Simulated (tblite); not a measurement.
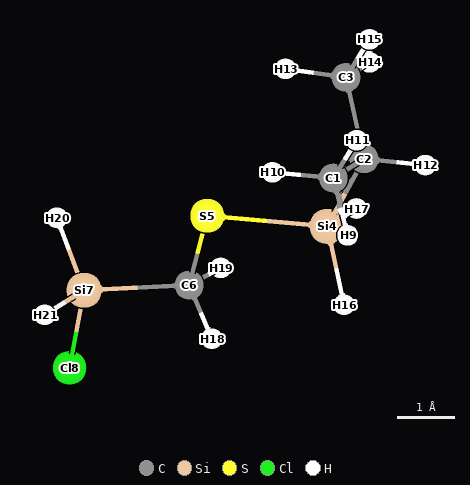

**Figure 1.** The structure (ball-and-stick view, seen at a tilt; atoms are numbered from 1 in the order of the input).

**C$_{4}$H$_{13}$ClSSi$_{2}$: frequency calculation**

C$_{4}$H$_{13}$ClSSi$_{2}$, computed with GFN2-xTB harmonic vibrations, gas phase (tblite 0.8.0).

It belongs to a series of runs on one base structure; here: constitutional isomer.

**Output**
```
mode    cm-1     km/mol
  1      21.4      0.04
  2      28.6      0.33
  3      48.3      3.19
  4      50.7      0.65
  5      66.7      3.81
  6      94.3      1.44
  7     159.2      2.45
  8     188.4      5.71
  9     223.6      0.01
 10     240.5      0.11
 11     245.4      0.18
 12     334.9      2.80
 13     408.7      2.09
 14     454.8     21.93
 15     486.7     92.46
 16     506.0     49.73
 17     513.0     93.51
 18     556.5      3.98
 19     573.4      1.78
 20     648.6     80.56
 21     684.8    275.68
 22     699.0    410.43
 23     738.1    275.33
 24     740.4     36.06
 25     767.0     43.44
 26     778.6    307.86
 27     793.5    150.97
 28     946.9      3.38
 29     949.1     12.40
 30     994.9      0.78
 31    1047.2     17.63
 32    1064.9     15.38
 33    1136.4      2.24
 34    1170.1      7.20
 35    1181.2      2.20
 36    1283.7     15.00
 37    1311.1      0.06
 38    1412.9      4.06
 39    1425.0      3.60
 40    1436.0      9.84
 41    1497.9      0.24
 42    1505.1      1.17
 43    1509.3      4.04
 44    1512.5      6.54
 45    2242.4    356.33
 46    2263.4    123.00
 47    2289.3    267.29
 48    2307.5     83.24
 49    2926.8     54.14
 50    2972.6     15.82
 51    2981.1     22.24
 52    3006.7      1.95
 53    3010.9    118.66
 54    3022.0     23.12
 55    3026.4     31.77
 56    3029.7     35.59
 57    3030.9     31.45
```

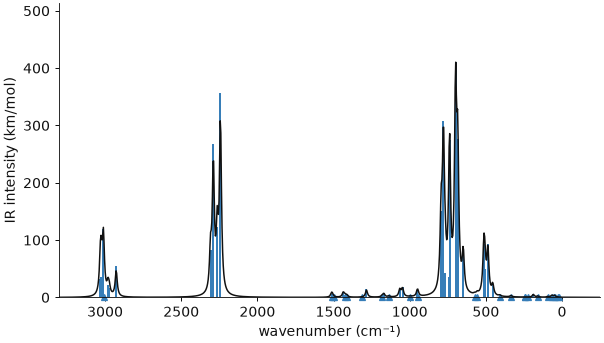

**Figure 2.** Harmonic infrared spectrum, unscaled: sticks (degenerate modes added up, dark ones marked on the axis) with a Lorentzian envelope of 16 cm⁻¹ full width, scaled to the tallest stick. 57 modes from 21 to 3031 cm⁻¹, none imaginary. The strongest line is at 699 cm⁻¹ (410 km/mol).

This output came from the following input.

**The input**
```
{"job": {"kind": "ir", "xc": "GFN2-xTB", "basis": "xTB"}, "charge": 0, "multiplicity": 1}
C     -2.447488     1.251252    -0.698014
C     -2.144741    -0.244920    -0.705633
C     -2.552481    -0.875324     0.623286
Si    -0.317109    -0.582787    -1.103767
S      0.885677     0.310173     0.432183
C      2.528687    -0.169577    -0.209550
Si     3.877625     0.491998     0.957198
Cl     5.646094    -0.078331     0.173231
H     -2.194311     1.705921    -1.653706
H     -1.874096     1.748798     0.081901
H     -3.505829     1.425637    -0.507342
H     -2.740210    -0.708793    -1.498769
H     -1.981418    -0.437678     1.439786
H     -2.375356    -1.948846     0.616415
H     -3.610864    -0.705947     0.817559
H      0.086290     0.021545    -2.374799
H     -0.014974    -2.015178    -1.113363
H      2.622336     0.239800    -1.214332
H      2.549722    -1.255905    -0.283951
H      3.727617    -0.103815     2.280006
H      3.825909     1.948917     1.003377
```

The first line tells a small driver script what to run in tblite; the rest is the geometry in Å.

Run as:
```bash
OMP_NUM_THREADS=1 python <driver script> task.json out
```

**Key numbers**

- outcome: converged
- total energy: −721.4988 eV
- zero-point energy: 97.9900 kcal/mol
- hardware: 1 CPU thread, shared host
- wall time: 1.1 s
- peak memory: 0.18 GiB

Hardware: one thread of Arm Neoverse V2. The machine was shared with other jobs.
